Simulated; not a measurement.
# F on a two-dimensional sheet of GaN of the honeycomb type: a line through a two-coordinate scan

One line of a two-coordinate grid on F on a two-dimensional sheet of GaN of the honeycomb type (2 atoms of substrate and one adsorbate in a 1 × 1 cell): height of F3 above the plane of Ga1 is varied, at position of F3 along the long diagonal of the hexagonal surface cell, from above Ga1 = 3.70 Å.

Program: an electronic-structure code. Level of theory: DFT PBE+D3(BJ), scalar-relativistic, plane waves, PAW. These are calculated values, not measurements.

19 further runs of the same task are left out: 19 set aside as unsound or not needed.

**1. The system as given**

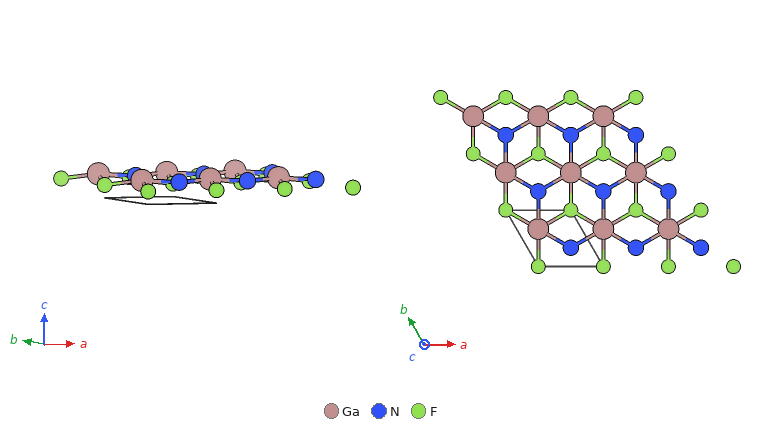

Start, viewed from the side (left, normal up) and from above (right); gallium pink, nitrogen blue, fluorine green; 3×3 surface cells (two deep in side views), with atoms on the cell's edges repeated; the outline under the slab is one cell, and the vacuum is left out.

As a file:

```xyz
3
Lattice="3.2066 0.0000 0.0000 -1.6033 2.7770 0.0000 0.0000 0.0000 17.0000" Properties=species:S:1:pos:R:3 pbc="T T T"
Ga    0.0000    1.8513    4.0000
N     1.6033    0.9257    4.0000
F     3.2066    0.0000    3.7000
```

This is the geometry of the first run shown, built on a cell relaxed beforehand with the same method.

**2. The scan**

Atoms count from 1 in the order of the input.

F is moved along a line over the surface and along the normal, above a rigid substrate.

The axes are (1) position of F3 along the long diagonal of the hexagonal surface cell, from above Ga1: 9 values from 0.00 to 4.94 Å, periodic; (2) height of F3 above the plane of Ga1: 8 values from −0.30 to 3.55 Å.

Nothing else is relaxed. Points are written as (first, second).

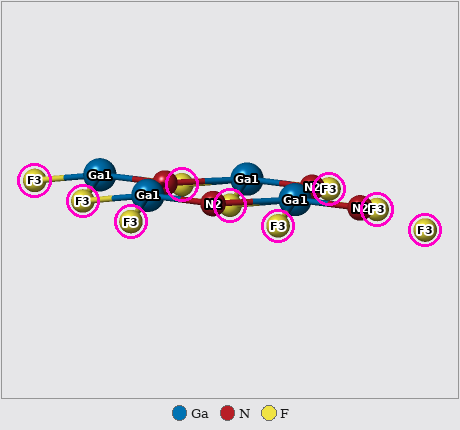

The geometry at (3.70 Å, −0.30 Å). Rings mark the moved atoms.

**3. Grid point (3.70 Å, −0.30 Å)**

A dipole layer in the vacuum cancels the field that periodic copies would set up if the slab's two faces differ.

File input.yaml:

```yaml
crystal:
  lattice:
    - [3.2065728721, 0.0, 0.0]
    - [-1.603286436, 2.7769735663, 0.0]
    - [0.0, 0.0, 17.0]
  atoms:
    - { symbol: Ga, position: [0.3333333333, 0.6666666667, 0.2352941176] }
    - { symbol: "N", position: [0.6666666667, 0.3333333333, 0.2352941176] }
    - { symbol: F, position: [1.0, 0.0, 0.2176470588], spin: 1.0 }
basis:
  ecutwfc: 420
kpoints:
  mp_grid: { grid: [9, 9, 1] }
hamiltonian:
  xc: pbe
  pseudopotentials: { kind: paw, paw: { folder: soft_1 } }
  dispersion: d3bj
scf:
  occupations: { method: gaussian, width: 0.05 }
output:
  forces: true
  eigenvalues: true
  populations: true
magnetization:
  spin_polarized: true
efield:
  axis: 3
  dipole_correction: true
  ramp_width: 0.04
```

The run is started by

```console
> dft run input.yaml --threads 1 --pin off --max-ram 3072MiB --backend cpu --events-out ev --progress --plain --runs-dir out
```

Standard output (excerpt; [...] marks lines left out):

```text
Warning: RAYON_NUM_THREADS=1 ignored (pool sized by the plan → 1); use --threads N
[...]
Pseudopotentials: kind: paw
Pseudopotential: Ga, paw, valence charge 13, recommended cutoff 420 eV (normal), <dir>
Pseudopotential: N, paw, valence charge 5, recommended cutoff 420 eV (normal), <dir>
Pseudopotential: F, paw, valence charge 7, recommended cutoff 420 eV (normal), <dir>
Functional definition: PBE
[...]
Crystal: 3 atoms, lattice volume = 151.378 Å³
Basis set: ecut = 420 eV, 2985 PW (Γ), exchange–correlation on 48×48×240 points (8 copies of the dense FFT grid, shifted against one another)
Bands: 17, of which v1, the nominal top of the filled ones, is band 13 counted from 1 (12 counted from 0)
Symmetry: 6 space group operations
k-points: 12 of 81 (time reversal used)
[...]
Starting moments: Σ|m| = 1 μB on 1 of 3 sites
[...]
SCF iter   1: F=—  HF=-4970.857167 eV  |F-HF|=—  |Δ(HF+E_count)|=         —  Δρ=4.65e-2 (↑4.31e-2 ↓4.65e-2)  dr2=1.02e1  dr2_m=6.57e-1  M=0.531 μB ∫|m|=0.564 μB  β_m=0.30  ethr=3.10e-3  p=0.000 e·Å  D=4.06e-6 V/Å  ΔV_dip=-0.00 eV  dr2_dipole=1.11e-3  V_vac-E_F(+/−)=9.22/9.22 eV  ⟨swp⟩=6.6 [...]
spin-set hold released at iteration 6 (site moments contracting): the magnetisation degrees of freedom join the quasi-Newton model from the next iteration; the mixer history was flushed
[...]
density mixer auto → broyden: gapped, with few screened modes (density of states about μ 0.91 of a free-electron gas's, 10 screened modes)
[...]
this state was not tested for a lower state beside it, because the mixer in use, unlike msr1, does not test its closes by its own steps (another_mixer; see scf.mixing.algorithm and scf.lower_state_search)
SCF converged after 22 iterations
Magnetization: 0.1103 μB (12.5551 up, 12.4449 down)
Absolute magnetization: 0.1179 μB (∫|ρ↑−ρ↓|, with the PAW one-centre terms)
Spin contamination: 0.0001 ħ² per cell (⟨S²⟩ above its minimum at these occupations)
Per-site moments (μB) at R_I (Å): [(0.004718259986773065, 0.7636677307358867), (0.06144973171189201, 0.7636677307358867), (0.03088553034677015, 0.7736294109109743)]
Free energy (F): -4968.138140 eV
[...]
E sigma→0 (E₀):  -4968.136744 eV
Entropy (-TS):   -0.002791 eV (-0.930 meV/atom)
Fermi energy:    -1.308181 eV
Dipole field:    D = -0.037987 V/Å  (p = -0.031779 e·Å, saw-weighted, corrected)
Work function:   Φ+ = 4.3989 eV   Φ− = 3.7531 eV
Levels:          The Fermi level and band energies are counted from a zero that moves with the ramp; work functions are not
[...]
--- Forces (eV/Å), atoms counted from 1 ---
  atom   1  Ga     0.00000000     0.00000000     1.66073899
  atom   2  N      0.00000000     0.00000000     2.26603811
  atom   3  F     -0.00000000     0.00000000    -3.92676896
[...]
--- Band table (eV; the first three rows and the last of 24) ---
  k-point 0 ↑: bands = ["-28.3466", "-16.7135", "-16.7135", "-16.3896", "-15.8276", "-15.8276", "-14.4195", "-9.0141", "-8.6296", "-8.6296", "-3.2395", "-3.2395", "-2.9394", "0.5252", "2.1770", "2.7610", "3.8044"]
[...]
--- Löwdin populations: 3 sites ---
  site symbol       q [e]    m [muB]
     0     Ga     11.9408    -0.0019
     1      N      5.6609     0.0816
     2      F      7.2950     0.0300
  spilling = 0.004131 (of n_electrons = 25.000000)
```

Run time: 15 s. Hardware: 1 thread of Arm Neoverse V1, shared host; peak memory 0.36 GiB.

Read from this run: work function 4.40 eV (top face), 3.75 eV (bottom face); dipole along +c -0.032 e·Å per cell.

**4. The run at (3.70 Å, 0.26 Å)**

input.yaml, as its differences from that of step 3:

```diff
@@ -8,3 +8,3 @@
     - { symbol: "N", position: [0.6666666667, 0.3333333333, 0.2352941176] }
-    - { symbol: F, position: [1.0, 0.0, 0.2176470588], spin: 1.0 }
+    - { symbol: F, position: [1.0, 0.0, 0.2505882353], spin: 1.0 }
 basis:
```

The run is started by

```console
> dft run input.yaml --threads 1 --pin off --max-ram 3072MiB --backend cpu --events-out ev --progress --plain --runs-dir out
```

Standard output (excerpt; [...] marks lines left out):

```text
[...]
at 5 of the mixer's solves, the last at iteration 21, it left a direction of its history that read negative out of its fit and stepped the other way along it
this state was not tested for a lower state beside it, because the mixer in use, unlike msr1, does not test its closes by its own steps (another_mixer; see scf.mixing.algorithm and scf.lower_state_search)
SCF converged after 30 iterations
Magnetization: 0.1108 μB (12.5554 up, 12.4446 down)
Absolute magnetization: 0.1153 μB (∫|ρ↑−ρ↓|, with the PAW one-centre terms)
Spin contamination: 0.0001 ħ² per cell (⟨S²⟩ above its minimum at these occupations)
Per-site moments (μB) at R_I (Å): [(0.00491525244841696, 0.7636677307358867), (0.054042613372226864, 0.7636677307358867), (0.03616616644992786, 0.7711620877266541)]
Free energy (F): -4967.990087 eV
[...]
E sigma→0 (E₀):  -4967.988094 eV
Entropy (-TS):   -0.003986 eV (-1.329 meV/atom)
Fermi energy:    -1.220492 eV
Dipole field:    D = 0.035509 V/Å  (p = 0.029706 e·Å, saw-weighted, corrected)
Work function:   Φ+ = 3.6825 eV   Φ− = 4.2861 eV
Levels:          The Fermi level and band energies are counted from a zero that moves with the ramp; work functions are not
[...]
--- Forces (eV/Å), atoms counted from 1 ---
  atom   1  Ga    -0.00000000    -0.00000000    -1.50383489
  atom   2  N     -0.00000000    -0.00000000    -1.95772667
  atom   3  F     -0.00000000     0.00000000     3.46156228
[...]
--- Band table (eV; the first three rows and the last of 24) ---
  k-point 0 ↑: bands = ["-28.4001", "-16.7178", "-16.7178", "-16.3097", "-15.8059", "-15.8059", "-14.3623", "-9.1209", "-8.6575", "-8.6575", "-3.2083", "-3.2083", "-2.8203", "0.5049", "2.1794", "2.7556", "3.8094"]
[...]
--- Löwdin populations: 3 sites ---
  site symbol       q [e]    m [muB]
     0     Ga     11.9379     0.0030
     1      N      5.6666     0.0720
     2      F      7.2918     0.0352
  spilling = 0.004149 (of n_electrons = 25.000000)
```

Wall time 24 s (1 thread of Arm Neoverse V1, shared host); peak memory 0.36 GiB.

Read from this run: work function 3.68 eV (top face), 4.29 eV (bottom face); dipole along +c 0.030 e·Å per cell.

**5. The run at (3.70 Å, 0.83 Å)**

input.yaml, as its differences from that of step 4:

```diff
@@ -8,3 +8,3 @@
     - { symbol: "N", position: [0.6666666667, 0.3333333333, 0.2352941176] }
-    - { symbol: F, position: [1.0, 0.0, 0.2505882353], spin: 1.0 }
+    - { symbol: F, position: [1.0, 0.0, 0.2841176471], spin: 1.0 }
 basis:
```

The run is started by

```console
> dft run input.yaml --threads 1 --pin off --max-ram 3072MiB --backend cpu --events-out ev --progress --plain --runs-dir out
```

Standard output (excerpt; [...] marks lines left out):

```text
[...]
SCF converged after 16 iterations
Magnetization: 1.0000 μB (13.0000 up, 12.0000 down)
Absolute magnetization: 1.0674 μB (∫|ρ↑−ρ↓|, with the PAW one-centre terms)
Spin contamination: 0.0072 ħ² per cell (⟨S²⟩ above its minimum at these occupations)
Per-site moments (μB) at R_I (Å): [(0.01502684992710412, 0.7636677307358867), (0.572824236900557, 0.7636677307358867), (0.234910626090426, 0.8369044413886136)]
Free energy (F): -4971.246224 eV
[...]
E sigma→0 (E₀):  -4971.245200 eV
Entropy (-TS):   -0.002048 eV (-0.683 meV/atom)
Fermi energy:    -2.570831 eV
Dipole field:    D = -0.074075 V/Å  (p = -0.061969 e·Å, saw-weighted, corrected)
Work function:   Φ+ = 5.9974 eV   Φ− = 4.7381 eV
Levels:          The Fermi level and band energies are counted from a zero that moves with the ramp; work functions are not
[...]
--- Forces (eV/Å), atoms counted from 1 ---
  atom   1  Ga    -0.00000000    -0.00000000    -0.69977866
  atom   2  N     -0.00000000    -0.00000000    -5.16212242
  atom   3  F      0.00000000     0.00000000     5.86187806
[...]
--- Band table (eV; the first three rows and the last of 24) ---
  k-point 0 ↑: bands = ["-26.9522", "-17.8676", "-16.4676", "-16.4676", "-16.0345", "-16.0345", "-15.2116", "-7.6618", "-7.6618", "-7.1599", "-5.4304", "-3.8104", "-3.8104", "0.2878", "2.0518", "2.8100", "3.7211"]
[...]
--- Löwdin populations: 3 sites ---
  site symbol       q [e]    m [muB]
     0     Ga     11.9949    -0.0499
     1      N      5.5477     0.8200
     2      F      7.3703     0.2293
  spilling = 0.003485 (of n_electrons = 25.000000)
```

Run time: 12 s. Hardware: 1 thread of Arm Neoverse V1, shared host; peak memory 0.37 GiB.

This gives work function 6.00 eV (top face), 4.74 eV (bottom face); dipole along +c -0.062 e·Å per cell.

**6. Grid point (3.70 Å, 2.35 Å)**

input.yaml, as its differences from that of step 5:

```diff
@@ -8,3 +8,3 @@
     - { symbol: "N", position: [0.6666666667, 0.3333333333, 0.2352941176] }
-    - { symbol: F, position: [1.0, 0.0, 0.2841176471], spin: 1.0 }
+    - { symbol: F, position: [1.0, 0.0, 0.3735294118], spin: 1.0 }
 basis:
```

The run is started by

```console
> dft run input.yaml --threads 1 --pin off --max-ram 3072MiB --backend cpu --events-out ev --progress --plain --runs-dir out
```

Standard output (excerpt; [...] marks lines left out):

```text
[...]
at 1 of the mixer's solves, the last at iteration 18, it left a direction of its history that read negative out of its fit and stepped the other way along it
SCF converged after 28 iterations
Magnetization: 1.0000 μB (13.0000 up, 12.0000 down)
Absolute magnetization: 1.0660 μB (∫|ρ↑−ρ↓|, with the PAW one-centre terms)
Spin contamination: 0.0051 ħ² per cell (⟨S²⟩ above its minimum at these occupations)
Per-site moments (μB) at R_I (Å): [(0.0013037589602347872, 0.7636677307358867), (0.2402887956247628, 0.7636677307358867), (0.6816345520033333, 1.2340487408169607)]
Free energy (F): -4972.683847 eV
[...]
E sigma→0 (E₀):  -4972.679980 eV
Entropy (-TS):   -0.007735 eV (-2.578 meV/atom)
Fermi energy:    -4.630730 eV
Dipole field:    D = -0.340230 V/Å  (p = -0.284625 e·Å, saw-weighted, corrected)
Work function:   Φ+ = 10.4303 eV   Φ− = 4.6464 eV
Levels:          The Fermi level and band energies are counted from a zero that moves with the ramp; work functions are not
[...]
--- Forces (eV/Å), atoms counted from 1 ---
  atom   1  Ga     0.00000000     0.00000000     1.68679196
  atom   2  N     -0.00000000     0.00000000    -0.92221801
  atom   3  F     -0.00000000    -0.00000000    -0.76447771
[...]
--- Band table (eV; the first three rows and the last of 24) ---
  k-point 0 ↑: bands = ["-24.9209", "-20.4921", "-18.3951", "-18.3951", "-18.1159", "-18.1159", "-17.4568", "-7.9183", "-5.8676", "-5.8676", "-5.7764", "-5.5119", "-5.5119", "-2.3092", "-0.1602", "1.5645", "3.4223"]
[...]
--- Löwdin populations: 3 sites ---
  site symbol       q [e]    m [muB]
     0     Ga     12.0463    -0.0432
     1      N      5.6841     0.3572
     2      F      7.2076     0.6898
  spilling = 0.002482 (of n_electrons = 25.000000)
```

Run time: 17 s. Hardware: 1 thread of Arm Neoverse V1, shared host; peak memory 0.37 GiB.

This gives work function 10.43 eV (top face), 4.65 eV (bottom face); dipole along +c -0.285 e·Å per cell.

**7. Grid point (3.70 Å, 2.85 Å)**

input.yaml, as its differences from that of step 6:

```diff
@@ -8,3 +8,3 @@
     - { symbol: "N", position: [0.6666666667, 0.3333333333, 0.2352941176] }
-    - { symbol: F, position: [1.0, 0.0, 0.3735294118], spin: 1.0 }
+    - { symbol: F, position: [1.0, 0.0, 0.4029411765], spin: 1.0 }
 basis:
```

The run is started by

```console
> dft run input.yaml --threads 1 --pin off --max-ram 3072MiB --backend cpu --events-out ev --progress --plain --runs-dir out
```

Standard output (excerpt; [...] marks lines left out):

```text
Warning: RAYON_NUM_THREADS=1 ignored (pool sized by the plan → 1); use --threads N
[...]
Pseudopotentials: kind: paw
Pseudopotential: Ga, paw, valence charge 13, recommended cutoff 420 eV (normal), <dir>
Pseudopotential: N, paw, valence charge 5, recommended cutoff 420 eV (normal), <dir>
Pseudopotential: F, paw, valence charge 7, recommended cutoff 420 eV (normal), <dir>
Functional definition: PBE
[...]
Crystal: 3 atoms, lattice volume = 151.378 Å³
Basis set: ecut = 420 eV, 2985 PW (Γ), exchange–correlation on 48×48×240 points (8 copies of the dense FFT grid, shifted against one another)
Bands: 17, of which v1, the nominal top of the filled ones, is band 13 counted from 1 (12 counted from 0)
Symmetry: 6 space group operations
k-points: 12 of 81 (time reversal used)
[...]
Starting moments: Σ|m| = 1 μB on 1 of 3 sites
[...]
E sigma→0 (E₀):  -4972.417843 eV
Entropy (-TS):   -0.004059 eV (-1.353 meV/atom)
Fermi energy:    -4.859832 eV
Dipole field:    D = -0.316755 V/Å  (p = -0.264986 e·Å, saw-weighted, corrected)
Work function:   Φ+ = 10.4844 eV   Φ− = 5.0996 eV
Levels:          The Fermi level and band energies are counted from a zero that moves with the ramp; work functions are not
[...]
--- Forces (eV/Å), atoms counted from 1 ---
  atom   1  Ga     0.00000000     0.00000000     0.97120408
  atom   2  N     -0.00000000     0.00000000    -0.59959280
  atom   3  F     -0.00000000    -0.00000000    -0.37154889
[...]
--- Band table (eV; the first three rows and the last of 24) ---
  k-point 0 ↑: bands = ["-25.3041", "-20.3281", "-18.3191", "-18.3191", "-18.0527", "-18.0527", "-17.3744", "-7.6296", "-6.3897", "-6.3897", "-5.9698", "-5.3377", "-5.3377", "-2.3642", "0.0264", "1.8063", "3.3011"]
[...]
--- Löwdin populations: 3 sites ---
  site symbol       q [e]    m [muB]
     0     Ga     12.0553    -0.0300
     1      N      5.7341     0.2314
     2      F      7.1520     0.8017
  spilling = 0.002347 (of n_electrons = 25.000000)
```

Run time: 17 s. Hardware: 1 thread of Arm Neoverse V1, shared host; peak memory 0.37 GiB.

From the log: work function 10.48 eV (top face), 5.10 eV (bottom face); dipole along +c -0.265 e·Å per cell.

**8. The run at (3.70 Å, 3.55 Å)**

input.yaml, as its differences from that of step 7:

```diff
@@ -8,3 +8,3 @@
     - { symbol: "N", position: [0.6666666667, 0.3333333333, 0.2352941176] }
-    - { symbol: F, position: [1.0, 0.0, 0.4029411765], spin: 1.0 }
+    - { symbol: F, position: [1.0, 0.0, 0.4441176471], spin: 1.0 }
 basis:
```

The run is started by

```console
> dft run input.yaml --threads 1 --pin off --max-ram 3072MiB --backend cpu --events-out ev --progress --plain --runs-dir out
```

Standard output (excerpt; [...] marks lines left out):

```text
Warning: RAYON_NUM_THREADS=1 ignored (pool sized by the plan → 1); use --threads N
[...]
Pseudopotentials: kind: paw
Pseudopotential: Ga, paw, valence charge 13, recommended cutoff 420 eV (normal), <dir>
Pseudopotential: N, paw, valence charge 5, recommended cutoff 420 eV (normal), <dir>
Pseudopotential: F, paw, valence charge 7, recommended cutoff 420 eV (normal), <dir>
Functional definition: PBE
[...]
Crystal: 3 atoms, lattice volume = 151.378 Å³
Basis set: ecut = 420 eV, 2985 PW (Γ), exchange–correlation on 48×48×240 points (8 copies of the dense FFT grid, shifted against one another)
Bands: 17, of which v1, the nominal top of the filled ones, is band 13 counted from 1 (12 counted from 0)
Symmetry: 6 space group operations
k-points: 12 of 81 (time reversal used)
[...]
Starting moments: Σ|m| = 1 μB on 1 of 3 sites
[...]
E sigma→0 (E₀):  -4972.221516 eV
Entropy (-TS):   -0.004993 eV (-1.664 meV/atom)
Fermi energy:    -4.904021 eV
Dipole field:    D = -0.308023 V/Å  (p = -0.257682 e·Å, saw-weighted, corrected)
Work function:   Φ+ = 10.4650 eV   Φ− = 5.2286 eV
Levels:          The Fermi level and band energies are counted from a zero that moves with the ramp; work functions are not
[...]
--- Forces (eV/Å), atoms counted from 1 ---
  atom   1  Ga     0.00000000     0.00000000     0.57946876
  atom   2  N     -0.00000000     0.00000000    -0.38590887
  atom   3  F     -0.00000000    -0.00000000    -0.19359487
[...]
--- Band table (eV; the first three rows and the last of 24) ---
  k-point 0 ↑: bands = ["-25.4599", "-20.1586", "-18.2863", "-18.2863", "-18.0249", "-18.0249", "-17.3074", "-7.2587", "-6.5914", "-6.5914", "-6.0857", "-5.1841", "-5.1841", "-2.3853", "0.1326", "2.0017", "3.0246"]
[...]
--- Löwdin populations: 3 sites ---
  site symbol       q [e]    m [muB]
     0     Ga     12.0623     0.0154
     1      N      5.7680    -0.1510
     2      F      7.1124     0.8709
  spilling = 0.002292 (of n_electrons = 25.000000)
```

Wall time 13 s (1 thread of Arm Neoverse V1, shared host); peak memory 0.37 GiB.

This gives work function 10.46 eV (top face), 5.23 eV (bottom face); dipole along +c -0.258 e·Å per cell.

**9. The line in numbers**

| height of F3 above the plane of Ga1 (Å) | step | energy (eV) | slope (eV per Å) | magnetic moment (μB per cell) | dipole moment (e·Å) |
| --- | --- | --- | --- | --- | --- |
| −0.30 | 3 | 5.11 | 3.9 | 0.11 | −0.03 |
| 0.26 | 4 | 5.25 | −3.5 | 0.11 | 0.03 |
| 0.83 | 5 | 2.00 | −5.9 | 1.00 | −0.06 |
| 1.39 | – | 0.00 | −1.2 | 0.89 | −0.23 |
| 1.95 | – | 0.15 | 1.1 | 1.00 | −0.30 |
| 2.35 | 6 | 0.56 | 0.8 | 1.00 | −0.28 |
| 2.85 | 7 | 0.82 | 0.4 | 1.00 | −0.27 |
| 3.55 | 8 | 1.02 | 0.2 | 0.73 | −0.26 |

Energies count from the lowest point of the line. Rows without a step come from runs not printed here or follow by symmetry. Slopes come from the forces (and the stress, where the cell changes), not from differences of energies.

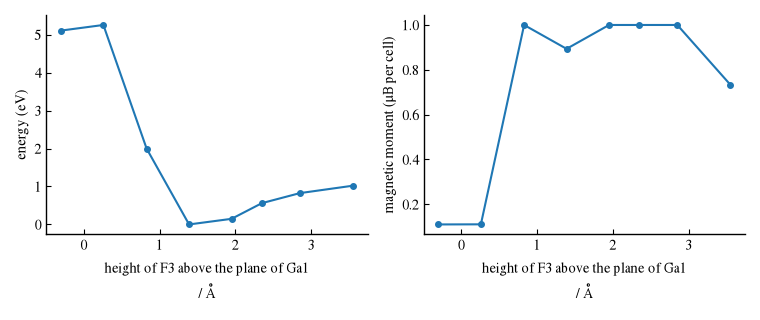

Energy and magnetic moment along the line.

**Reading.** Along the line the energy is lowest at 1.39 Å. The highest point computed, at 0.26 Å, lies 5.25 eV above the lowest. This is one cut through a surface in two coordinates; the map's lowest point lies off it. Between some neighbouring points the energy changes steeply, from close contacts of the rigid frames or a change of state; the map doesn't tell which. The host is rigid and the atom is kept to this plane, so wells and barriers of the map are not those of diffusion. The gap on the mesh closes on part of the grid.
